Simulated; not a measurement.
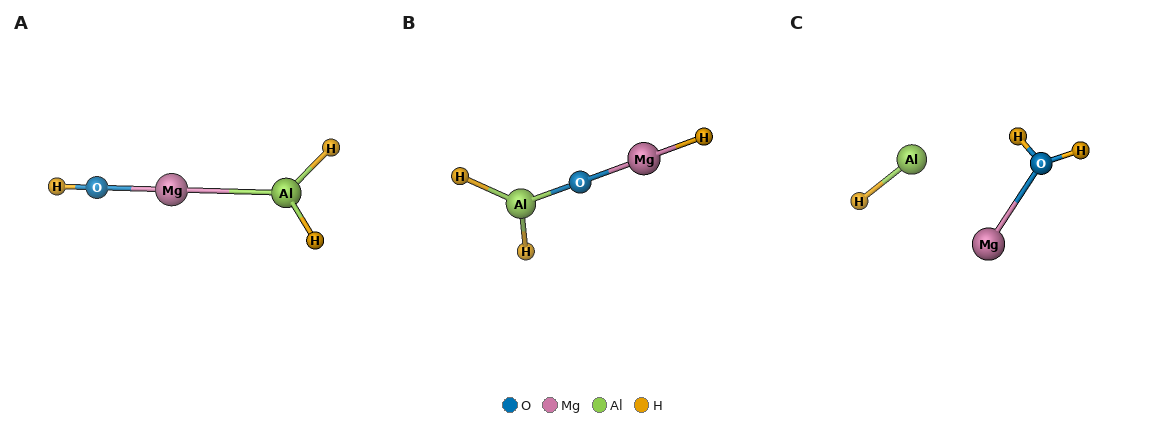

3 stationary structures of one formula. Geometries: PBE0-D4/def2-TZVP. Electronic energies: r2SCAN-D4/def2-TZVPP, without zero-point energy. No frequency run is at hand to confirm each as a minimum.

Question: Rank them by energy, lowest first.

Answer: B is lowest; A lies 138.9 kJ/mol above it, C lies 315.1 kJ/mol above it (C1).

Time and hardware: 3 timed runs behind this (r2SCAN-D4/def2-TZVPP; inputs of 6 atoms) took 2.8 to 3.1 s of wall time each, on 2 threads of Arm Neoverse V1. The hosts were shared, and the program was a development build.
